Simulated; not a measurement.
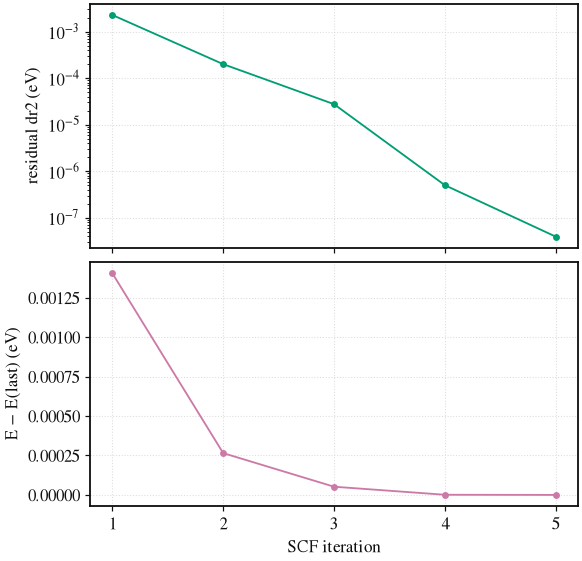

The plot shows the SCF iterations of a calculation: density residual dr2, Harris–Foulkes energy less its last value. The starting density is a sum of atomic densities corrected by a trained network.

SrBr2 (3 atoms in the cell), run with an electronic-structure code.

```
crystal:
  lattice:
    - [-1.9399977791, 1.9399977791, 7.1687112707]
    - [1.9399977791, -1.9399977791, 7.1687112707]
    - [1.9399977791, 1.9399977791, -7.1687112707]
  atoms:
    - { symbol: Sr, position: [0.0, 0.0, 0.0] }
    - { symbol: Br, position: [0.3796799113, 0.3796799113, 0.0] }
    - { symbol: Br, position: [0.6203200887, 0.6203200887, 0.0] }
  symmetry: { detect: false }
basis:
  ecutwfc: 420
  ecutrho_ratio: 4
kpoints:
  mp_grid: { grid: [12, 12, 12] }
hamiltonian:
  xc: pbe
scf:
  occupations: { method: fermi_dirac, width: 0.01 }
output:
  forces: true
  stress: true
```

Command:
```bash
dft run input.yaml --threads 2 --pin off --max-ram 2662MiB --backend cpu --events-out ev --progress --plain --runs-dir out
```

Was self-consistency reached?

Answer. It was still iterating, at step 5, when the time limit ended it. The residual is still falling at the last step (down to 4 × 10⁻⁸). From the first spectrum the program read the system as an insulator and chose the Resta preconditioner.

Run time: the run behind this (3 atoms in its input) was stopped at its time limit after 74 s of wall time on 2 threads of Arm Neoverse V1, with a peak memory of 1.6 GiB. The host was shared with other jobs. The program was a development build.
